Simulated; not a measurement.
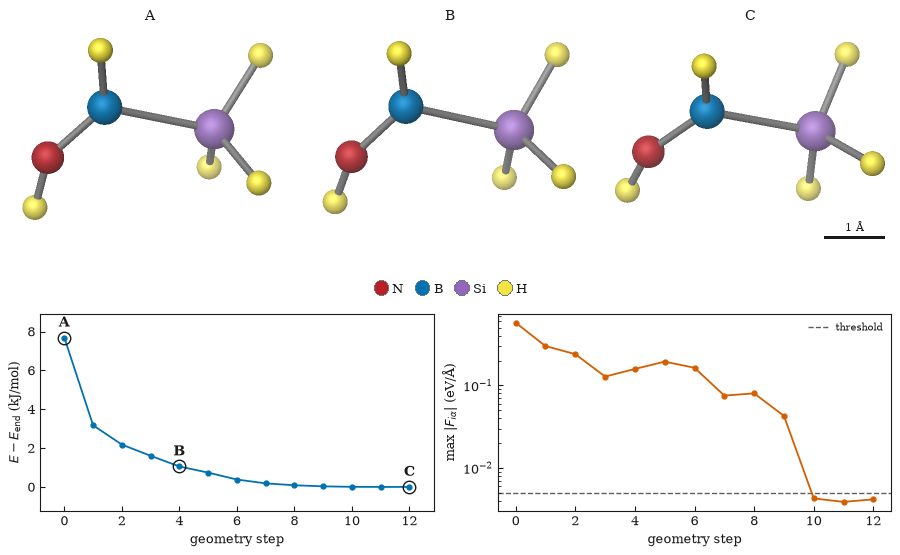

Frames of a relaxation of BSiNH$_{5}$ (multiplicity 2), marked on the history of the run. Style: ball-and-stick. Shown at a tilt.

Theory: UKS PBE0-D4/def2-TZVP. Settings: force threshold 0.005 eV/Å; at most 200 steps.

**What happens along the run?**

The largest moves after the best rigid fit, 0.47 Å, are those of H atoms. Largest moves by element: H 0.47 Å, N 0.19 Å, B 0.14 Å, Si 0.04 Å. Near-neighbour distances that change, for instance: B–H 1.171 → 1.201 Å, B–Si 2.040 → 2.059 Å, H–Si 1.468 → 1.486 Å, B–N 1.300 → 1.314 Å. Bond angles that change, for instance: B–N–H 143.5° → 151.3°, N–B–Si 117.7° → 113.3°, Si–B–H 115.4° → 118.7°. Among other motions, groups turn about B–Si by about 35°. Over 12 geometry steps the energy falls by 7.68 kJ/mol. The largest force component goes from 0.58 to 0.0042 eV/Å. From step 0 to 4: H atoms move most (0.22 Å), energy −6.63 kJ/mol. From step 4 to 12: an H atom moves most (0.28 Å), energy −1.05 kJ/mol.

| step | E − E(0), kJ/mol | largest force component, eV/Å |
| --- | --- | --- |
| 0 | 0.00 | 0.5752 |
| 1 | -4.51 | 0.2997 |
| 2 | -5.51 | 0.2394 |
| 3 | -6.08 | 0.1280 |
| 4 | -6.63 | 0.1583 |
| 5 | -6.95 | 0.1943 |
| 6 | -7.30 | 0.1637 |
| 7 | -7.50 | 0.0754 |
| 8 | -7.60 | 0.0801 |
| 9 | -7.65 | 0.0428 |
| 10 | -7.68 | 0.0043 |
| 11 | -7.68 | 0.0039 |
| 12 | -7.68 | 0.0042 |

The PBE0-D4/def2-TZVP relaxation behind this (8 atoms in its input) took 16 s on 2 threads of AMD EPYC 9R45. Launch command: `dft run in.yaml --threads 2 --pin off --events-out ev --progress --plain --max-ram 4352MiB`. The host was shared, so the time is rough. The program was a development build.
